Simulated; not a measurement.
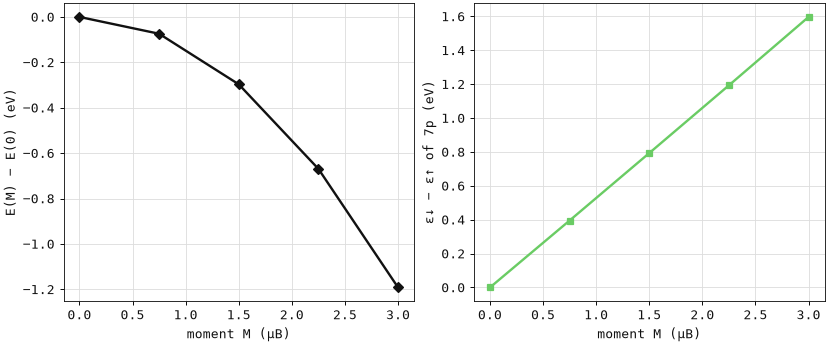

For Mc in [Rn] 5f14 6d10 7s2 7p3, the spin moment of the 7p shell is fixed at a series of values. Computed with the in-house radial solver: non-relativistic Kohn-Sham, PBE, spin-polarised, spherical densities, point nucleus. The plot shows the energy and the exchange splitting.

**What is the spin-polarisation energy, and which exchange integral follows?**

The energy falls with the moment, to −1.19 eV at M = 3 μB, the largest moment run, in line with Hund's first rule (at fractional spins the functional's fractional-spin error adds to the fall). A fit E = −I M²/4 gives an exchange integral I of about 0.53 eV, and the exchange splitting grows nearly in proportion to M, to 1.60 eV (0.53 eV per μB).

Cost: 5 timed runs behind this needed 0.3 to 0.31 s of wall time each (median 0.31 s), on one thread (processor not recorded).
